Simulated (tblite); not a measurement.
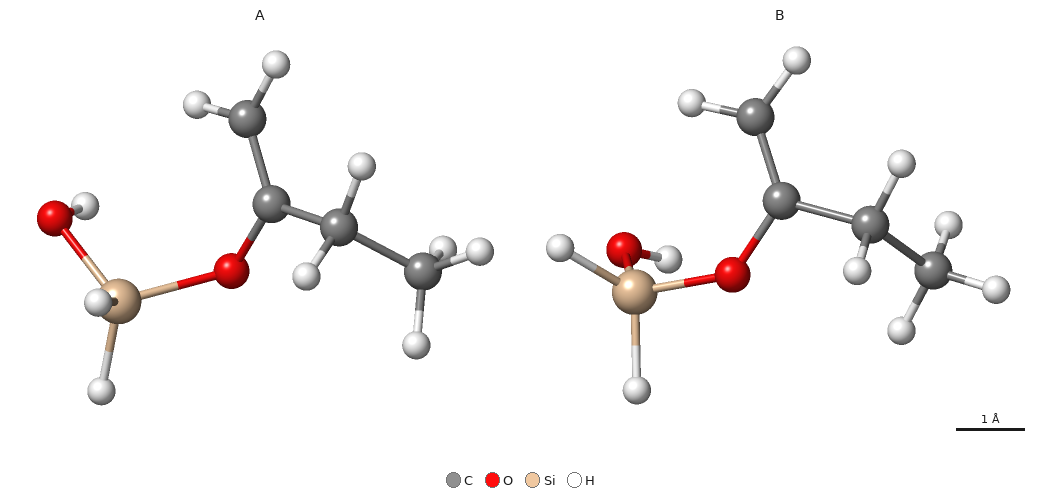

Two geometries of C4H10O2Si, drawn at one scale. One is the start of a relaxation, the other its converged end. Style: ball-and-stick. Shown at a tilt.

Method: GFN2-xTB geometry optimisation, gas phase in tblite 0.8.0. 

Question: Which one is relaxed?

Answer: Structure B is the relaxed one. The energy falls by 0.991 eV in 152 geometry steps. The atom that moves furthest after the best rigid fit is an H atom (1.38 Å). Largest moves by element: H 1.38 Å, O 1.10 Å, C 0.53 Å, Si 0.16 Å. Among the contacts that change: O–Si 1.755 → 1.628 Å, O–Si 1.733 → 1.625 Å, C–O 1.421 → 1.354 Å, H–O 0.997 → 0.954 Å. Among the angles between lasting bonds that change: Si–O–H 105.9° → 122.3°, C–O–Si 119.1° → 135.0°, O–Si–H 110.1° → 97.8°. Among other motions, groups turn about C–O by about 70°, C–C by about 35°, O–Si by about 20°.

The GFN2-xTB geometry optimisation behind this (17 atoms in its input) took 0.99 s of wall time on one thread of Arm Neoverse V1, with a peak memory of 0.18 GiB. The host was shared with other jobs, which can slow a run.
